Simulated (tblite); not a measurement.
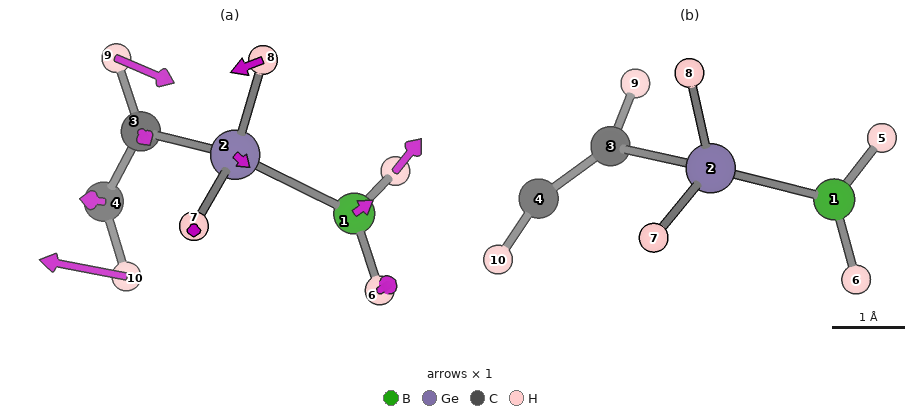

The structure of C2H6BGe (multiplicity 2) before (left) and after (right) a relaxation, at one scale. The purple arrows give the displacements, at their true length.

Style: ball-and-stick. Shown from a free direction.

Computed with GFN2-xTB geometry optimisation, gas phase (tblite 0.8.0). 

> Describe what moved and what it gained.

The largest move after the best rigid fit is that of H10, 1.34 Å. By element the largest moves are H 1.34 Å, C 0.48 Å, B 0.35 Å, Ge 0.29 Å. Among the contacts that change: Ge2–C3 1.910 → 2.176 Å, C3–C4 1.322 → 1.246 Å, B1–Ge2 2.032 → 1.957 Å, C4–H10 1.098 → 1.059 Å. Among the angles between lasting bonds that change: C3–C4–H10 121.0° → 149.6°, C3–Ge2–H8 110.5° → 95.2°, B1–Ge2–H7 109.0° → 124.0°. Among other motions, groups turn about Ge2–C3 by about 55°, B1–Ge2 by about 25°. The energy falls by 55.8 kJ/mol in 129 geometry steps. The run took 0.42 s on 1 thread of Arm Neoverse V2, on a shared host.
